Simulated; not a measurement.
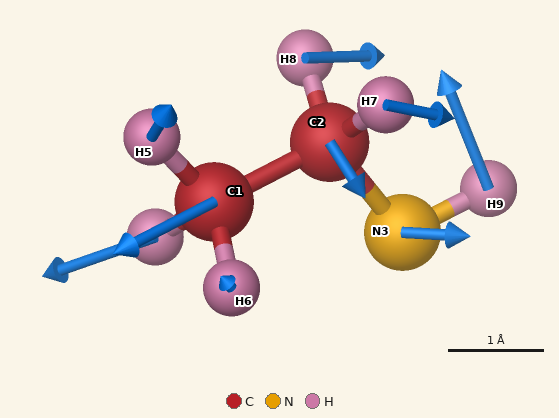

A relaxation of C2H6N (multiplicity 2) (coarse preliminary run). The starting structure is drawn; blue arrows show the displacements, 20 times their true length. The two geometries are superimposed by the best rigid fit.

Style: ball-and-stick. Shown at a tilt.

Method: UKS PBE-D4/def2-SVP. (force threshold 0.03 eV/Å; at most 250 steps)

Question: What happened in the run?

Answer: The optimiser took 5 steps. An H atom moves most after the best rigid fit: 0.074 Å. Largest moves by element: H 0.074 Å, C 0.070 Å, N 0.038 Å. Among the contacts that change: C–C 1.455 → 1.527 Å, C–H 1.053 → 1.108 Å, C–H 1.083 → 1.125 Å, C–H 1.144 → 1.109 Å. Among the angles between lasting bonds that change: C–C–H 114.2° → 110.5°, H–C–H 104.9° → 108.4°, H–C–H 104.2° → 107.5°. The run took about 10 core-seconds on a shared host.
